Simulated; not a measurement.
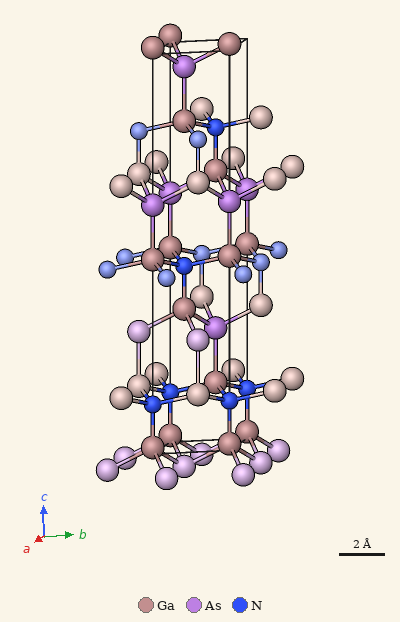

Figure 1. The structure (ball-and-stick view of the cell 3 times as large as that of the calculation, set on its symmetry axes, seen slightly off an axis; neighbours outside the cell are drawn fainter). An atom can appear more than once, as a periodic image.

**Ga2AsN: phonon calculation**

System: Ga2AsN (4 atoms in the cell).
Method: DFT PBE, scalar-relativistic, plane waves, PAW.

The run did not end well. It belongs to a series of runs on one base structure; here: phonon dispersion, density of states and thermodynamics.

Input:
```yaml
crystal:
  lattice:
    - [1.8155450921, 1.0482054477, 6.0932601508]
    - [-1.8155450921, 1.0482054477, 6.0932601508]
    - [0.0, -2.0964108953, 6.0932601509]
  atoms:
    - { symbol: Ga, position: [-0.0166510777, -0.0166510777, -0.0166510777] }
    - { symbol: Ga, position: [0.5135181106, 0.5135181106, 0.5135181106] }
    - { symbol: As, position: [0.3772936334, 0.3772936334, 0.3772936334] }
    - { symbol: "N", position: [0.8758393336, 0.8758393336, 0.8758393336] }
basis:
  ecutwfc: 420
kpoints:
  mp_grid: { grid: [12, 12, 12] }
hamiltonian:
  xc: pbe
scf:
  occupations: { method: fermi_dirac, width: 0.15 }
output:
  eigenvalues: true
phonons:
  method: dfpt
  eigenvectors: true
  qmesh: [3, 3, 3]
  temperatures: { t_max: 1000, t_step: 100 }
  qpath:
    path:
      - [[0.0, 0.0, 0.0], [-0.5, -0.5, -0.5], [-0.5, -0.18639553, -0.81360447]]
      - [[-0.18639553, 0.18639553, -0.5], [0.0, 0.0, -0.5], [0.0, 0.0, 0.0], [0.0, 0.34319777, -0.34319777]]
      - [[-0.34319777, 0.0, -0.65680223], [-0.5, 0.0, -0.5], [0.0, 0.0, 0.0]]
    npoints: 8
```

Launch command:
```bash
dft run input.yaml --threads 4 --pin off --max-ram 12288MiB --backend cpu --events-out ev --progress --plain --runs-dir out
```

The program's output:
```
Warning: phonons: the dynamical matrix that this run interpolates holds no multipole term above the dipole-dipole one, and a site of this crystal is no centre of inversion, so its interpolated transverse optical and acoustic branches and sound speeds can stay off near Gamma, and the density of states and the thermodynamics with them. What a run solves at a wave vector of phonons.qpoints, Gamma apart, where the deck admits one, is free of this, and under fd what a larger phonons.supercell samples
band count auto-derived: 29 (N_el = 46.0; filled up to band 23; 28 by the electrons, moments and atoms)
Engine: dft, x86_64-unknown-linux-gnu
Pseudopotentials: kind: paw
Pseudopotential: Ga, paw, valence charge 13, recommended cutoff 420 eV (normal), Ga.paw
Pseudopotential: As, paw, valence charge 15, recommended cutoff 420 eV (normal), As.paw
Pseudopotential: N, paw, valence charge 5, recommended cutoff 420 eV (normal), N.paw
Functional definition: PBE
  parameter kappa = 0.804
  parameter beta = 0.06672455060314922
  exchange = pbe_x(kappa = kappa, mu = beta*pi^2/3)
  correlation = pbe_c(beta = beta)
Crystal: 4 atoms, lattice volume = 69.575 Å³
Basis set: ecut = 420 eV, 1341 PW (Γ), exchange–correlation on 90×90×90 points (8 copies of the dense FFT grid, shifted against one another)
Bands: 29, of which v1, the nominal top of the filled ones, is band 23 counted from 1 (22 counted from 0)
Symmetry: 6 space group operations
k-points: 189 of 1728 (time reversal used)
Non-local potential: Ga, projectors of the file, l = 0: 2, l = 1: 2, l = 2: 3, l = 3: 1
Non-local potential: As, projectors of the file, l = 0: 2, l = 1: 2, l = 2: 3, l = 3: 1
Non-local potential: N, projectors of the file, l = 0: 2, l = 1: 2, l = 2: 1
PAW form: soft (Blöchl's): semilocal exchange-correlation on the pseudo side does not see the compensation charge
PAW one-centre angular grid: Ga, 590 points (default); XC on 64 Gauss nodes
PAW one-centre angular grid: As, 590 points (default); XC on 64 Gauss nodes
PAW one-centre angular grid: N, 110 points (default); XC on 64 Gauss nodes
Initial density: superposition of atomic densities (neutral atoms: chi_scale 0, normalization atom), corrected by the library's trained network
Initial wavefunctions: pseudopotential atomic-orbital guess
Functional: x = pbe(κ = 0.804, μ = 0.2195149727645171), c = pbe(β = 0.06672455060314922)
SCF iter   1: F=—  HF=-12806.383058 eV  |F-HF|=—  |Δ(HF+E_count)|=         —  Δρ=3.13e-3  dr2=8.45e-3  ethr=1.77e-3  ⟨swp⟩=5.1  Hψ=23989  notcnv=0
preconditioner: auto → LDOS  [metal: Δε(μ)=0.054 eV  Ē_g=15.418 eV  σ=0.150 eV  W_gap=0.09  n_scr=22 (ndim 8)  ℏωp=26.7 eV  f_vac=0.034  D(μ)=0.54/eV (n_scr^D=2)  β→1.0]
SCF iter   2: F=—  HF=-12806.384109 eV  |F-HF|=—  |Δ(HF+E_count)|=   1.05e-3  Δρ=3.51e-3  dr2=1.07e-2  ethr=1.84e-5  ⟨swp⟩=2.0  Hψ=10051  notcnv=0
SCF iter   3: F=—  HF=-12806.381868 eV  |F-HF|=—  |Δ(HF+E_count)|=   2.24e-3  Δρ=4.43e-4  dr2=1.31e-4  ethr=1.84e-5  ⟨swp⟩=2.0  Hψ=6866  notcnv=0
SCF iter   4: F=—  HF=-12806.381836 eV  |F-HF|=—  |Δ(HF+E_count)|=   3.20e-5  Δρ=1.34e-4  dr2=9.69e-6  ethr=2.84e-7  ⟨swp⟩=2.0  Hψ=8900  notcnv=0
SCF iter   5: F=—  HF=-12806.381827 eV  |F-HF|=—  |Δ(HF+E_count)|=   9.38e-6  Δρ=2.31e-5  dr2=2.59e-7  ethr=2.11e-8  ⟨swp⟩=2.0  Hψ=8897  notcnv=0
SCF iter   6: F=—  HF=-12806.381834 eV  |F-HF|=—  |Δ(HF+E_count)|=   7.88e-6  Δρ=4.66e-6  dr2=1.16e-8  ethr=5.63e-10  ⟨swp⟩=2.0  Hψ=8904  notcnv=0
SCF iter   7: F=—  HF=-12806.381834 eV  |F-HF|=—  |Δ(HF+E_count)|=   2.05e-8  Δρ=1.38e-6  dr2=1.78e-9  ethr=2.53e-11  ⟨swp⟩=2.0  Hψ=9952  notcnv=0
SCF iter   8: F=—  HF=-12806.381834 eV  |F-HF|=—  |Δ(HF+E_count)|=   1.08e-9  Δρ=4.72e-7  dr2=2.34e-10  ethr=3.88e-12  ⟨swp⟩=2.0  Hψ=9958  notcnv=0
SCF iter   9: F=-12806.381834 eV  HF=-12806.381834 eV  |F-HF|=5.46e-12  |Δ(HF+E_count)|=  1.02e-10  Δρ=1.26e-7  dr2=6.70e-12  ethr=1.00e-12  ⟨swp⟩=4.4  Hψ=26333  notcnv=0
SCF 1 converged in 9 iterations: F = -12806.381834 eV  dr2 = 6.70e-12
  greatest PAW one-centre occupation: 0.999 electrons in one spin orbital (limit 2), on the As atom at site 2 (counted from 0), in its partial waves of l = 2
Initial density: read from a saved state, or passed on in memory by an earlier SCF of this step, an earlier step, the calling program or the single point that the run made first
iter 1 solved again at ethr=1.52e-8 eV; its pass at ethr=3.10e-3 eV (dr2=7.01e-6 eV) is discarded
SCF iter   1: F=—  HF=-12806.381827 eV  |F-HF|=—  |Δ(HF+E_count)|=         —  Δρ=3.13e-7  dr2=5.18e-11  ethr=1.52e-8  ⟨swp⟩=2.2  Hψ=35702  notcnv=0
eigensolver tolerance schedule: the retry pair's looser diagonalisation over-reported the residual by 135138.06 of it (diagonalisation noise at 1.98 of the residual, at the tolerance the schedule requests for it); recorded, not acted on — ethr = c·dr2/N_el stays at c = 1.0e-1
preconditioner: auto → LDOS  [metal: Δε(μ)=0.053 eV  Ē_g=15.412 eV  σ=0.150 eV  W_gap=0.09  n_scr=22 (ndim 8)  ℏωp=26.7 eV  f_vac=0.035  D(μ)=0.55/eV (n_scr^D=2)  β→1.0]
SCF iter   2: F=—  HF=-12806.381834 eV  |F-HF|=—  |Δ(HF+E_count)|=   7.41e-6  Δρ=3.53e-7  dr2=9.78e-11  ethr=1.00e-12  ⟨swp⟩=3.0  Hψ=14188  notcnv=0
SCF iter   3: F=—  HF=-12806.381834 eV  |F-HF|=—  |Δ(HF+E_count)|=  5.09e-11  Δρ=1.85e-7  dr2=1.56e-11  ethr=1.00e-12  ⟨swp⟩=1.5  Hψ=7384  notcnv=0
SCF iter   4: F=-12806.381834 eV  HF=-12806.381834 eV  |F-HF|=7.28e-12  |Δ(HF+E_count)|=  7.28e-12  Δρ=1.16e-7  dr2=9.39e-12  ethr=1.00e-12  ⟨swp⟩=2.8  Hψ=11335  notcnv=0
SCF 2 converged in 4 iterations: F = -12806.381834 eV  dr2 = 9.39e-12
phonons: the bands overlap, so this run is a metal and interpolates without the dipole-dipole term. If the crystal is really an insulator or semiconductor, its LO-TO splitting is missing
NSCF: frozen V_eff on 189 k-points
NSCF: frozen V_eff on 476 k-points
DFPT response loops at q = (0, 0, 0) (fractional): preconditioner auto → Kerker (q_TF=auto, 2.546 Å⁻¹) (partly filled bands, converged f_vac=0.035); β = 1.00, the filter's whole step (`scf.mixing.beta` (0.50) is not read by the response loops under this deck's `scf.mixing.preconditioner`; to damp them name `kerker` or `kerker_dos`, under which they read `scf.mixing.beta`, and type it under 1.00, their step now; both keys bind the ground state too); Broyden in place of MSR1
NSCF: frozen V_eff on 1872 k-points
DFPT response loops at q = (0, 0, 0.3333333333333333) (fractional): mixed as the last ones told, above
NSCF: frozen V_eff on 3456 k-points
DFPT response loops at q = (0, 0.3333333333333333, 0.3333333333333333) (fractional): mixed as the last ones told, above
```

What the run reported:

```csv
quantity,value
outcome,stopped at the time limit
space group (tolerance 0.01 Å),R3m (160)
hardware,"4 threads of Intel Xeon @ 2.50GHz (Skylake/Cascade Lake), 192 GiB of memory available, shared host"
wall time,52 min (CPU time 3.2 h)
peak memory,7 GiB
```

Diagnosis:

The run was cut off by its time limit, so the output is incomplete. Results for this metal are sensitive to the k-point mesh.
